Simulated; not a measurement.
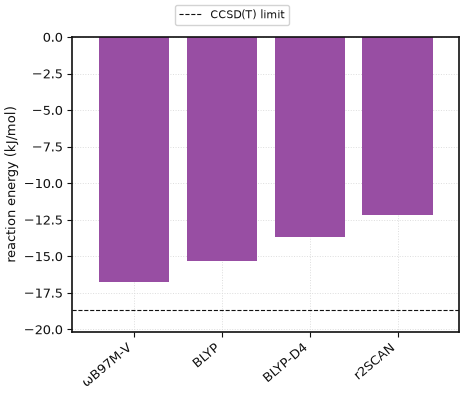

Electronic reaction energy of CH₄OSi (CO[SiH]) [singlet] + CH₄BF (CBF) → SiHF (F[SiH]) [singlet] + C₂H₇BO (CBOC) (SMILES in brackets) at several levels (functionals in def2-TZVPP unless a basis is named), isolated molecules at PBE0-D4 triple-zeta geometries, minima by their frequencies, no zero-point or thermal terms. The line is frozen-core CCSD(T) at the basis limit (MP2 extrapolated from triple and quadruple zeta, plus CCSD(T) less MP2 in a smaller set). No dispersion term is added to BLYP and r2SCAN.

Q: What range do the values span, the line included?

A: From −18.7 kJ/mol (CCSD(T) limit) to −12.2 kJ/mol (r2SCAN).

Q: Give the values.

A:
```tsv
level	kJ/mol	less CCSD(T) limit
ωB97M-V	−16.7	1.9
BLYP	−15.3	3.3
BLYP-D4	−13.7	5.0
r2SCAN	−12.2	6.5
CCSD(T) limit	−18.7	0.0
```

Known limits of this run: one conformer of each flexible molecule.
